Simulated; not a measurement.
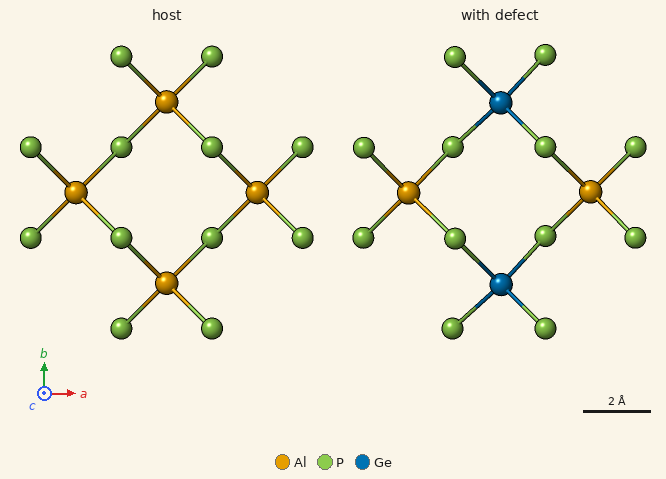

Left: perfect AlP. Right: the same region with a pair of point defects, after relaxing the atoms in a supercell of 64 sites. A ball-and-stick model of the atoms within 5.4 Å of one point, in a slice 4.2 Å thick across the line of sight, seen along the c axis.

Level of theory: DFT, PBEsol, PAW, plane waves. (plane-wave cutoff 420 eV; k-point mesh 1 × 1 × 1; mesh shifted by (0.25, 0.25, 0.25); collinear spin) Fermi-Dirac smearing of 0.01 eV. The axes drawn are those of the host's conventional cell.

Which defect is it?

Answer. Two aluminium atoms are replaced by germanium, the two sites 5.5 Å apart.

The charge state of the cell is 0.

How does the lattice respond?

Answer. One site: in the host the Al atom has 4 P at 2.37 Å; the Ge atom ends with 4 P at 2.39 to 2.41 Å. The other site: in the host the Al atom has 4 P at 2.37 Å; the Ge atom ends with 4 P at 2.38 to 2.40 Å. Of the host's atoms, a phosphorus atom moves furthest from its site, by 0.06 Å. The Ge atom itself moves 0.07 Å from where it was put. The Ge atom itself moves 0.05 Å from where it was put. The cell ends without a net magnetic moment.

The PBEsol relaxation behind this (64 atoms in its input) took 3.7 s of wall time on one NVIDIA GB200 GPU, with 8 threads of Arm Neoverse V2. Launch command: `dft run in.yaml --threads 8 --pin off --max-ram 118750MiB --runs-dir r --events-out ev --progress --plain --backend cuda --devices 0, --max-vram 170GiB`. The machine was shared, and the program was a development build.
